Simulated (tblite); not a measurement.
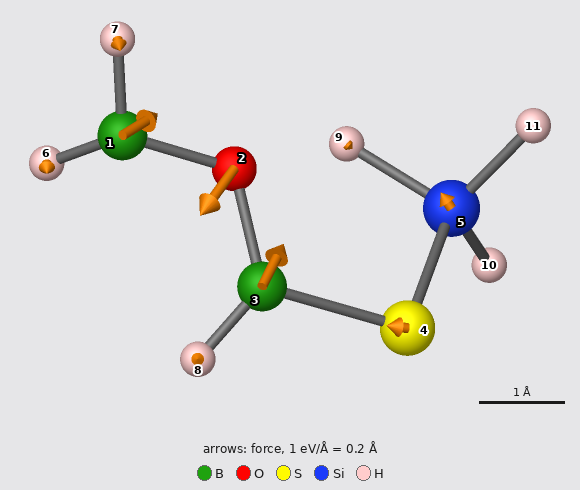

Starting geometry of B2SiH6SO with the computed forces as orange arrows. A ball-and-stick model, seen at a tilt.

These are results of GFN2-xTB geometry optimisation, gas phase in tblite 0.8.0, not measurements. 

### Is this structure relaxed? If not, where do the atoms go?

It isn't relaxed: the largest force vector, on O2, is 4.25 eV/Å. The final displacements have little in common with the starting forces (cosine between the two patterns 0.23). Over 122 geometry steps the energy falls by 158.3 kJ/mol. The atom that moves furthest after the best rigid fit is H11 (1.31 Å). Largest moves by element: H 1.31 Å, B 0.67 Å, O 0.64 Å, Si 0.49 Å, S 0.46 Å. Among the contacts that change: B1–O2 1.459 → 1.302 Å, O2–B3 1.450 → 1.301 Å, B3–S4 1.909 → 1.808 Å, Si5–H9 1.483 → 1.459 Å. Among the angles between lasting bonds that change: B1–O2–B3 114.6° → 178.7°, S4–Si5–H10 111.5° → 102.1°, O2–B3–S4 113.6° → 121.7°. Among other motions, groups turn about S4–Si5 by about 45°, B3–S4 by about 35°. The run took 0.62 s on 1 thread of Arm Neoverse V1, on a shared host.
